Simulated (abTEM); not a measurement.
# CsI: tilting the beam through the 110 reflection

CsI, cubic, space group Pm3̄m (No. 221), with a = 4.676 Å. A beam of 200 keV electrons is tilted in steps through the Bragg condition of 110 (1.0 on the axis, a tilt of 3.79 mrad), in a multislice simulation (abTEM) with the atoms at rest. It is also turned 37 mrad off the zone axis [001], so that at the Bragg condition 77 % or more of the intensity stays in the row of reflections through the direct beam and 110.

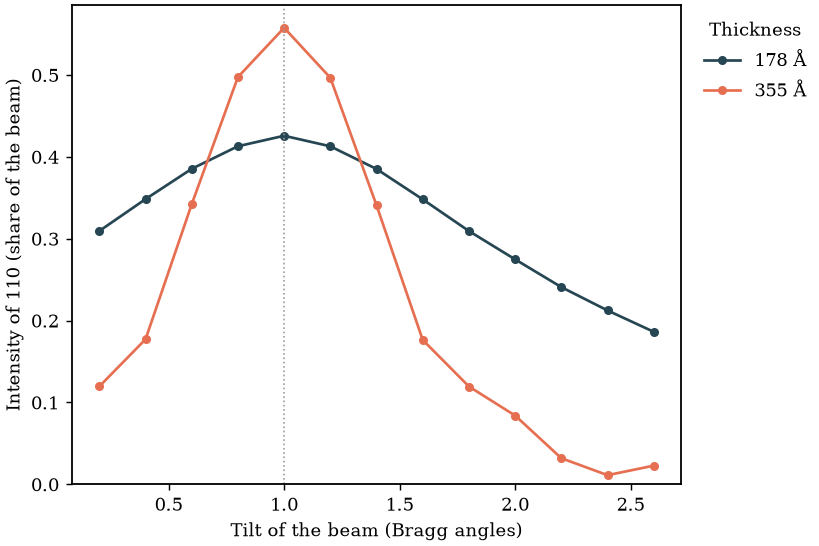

Behind 178 Å the curve is a single broad hump of 43 %. Behind 355 Å the highest value shown is 56 %, at the Bragg condition.

Cost of the run (abTEM, rocking curves, CsI): 11 s of wall time on 1 thread of Arm Neoverse V2, shared host.
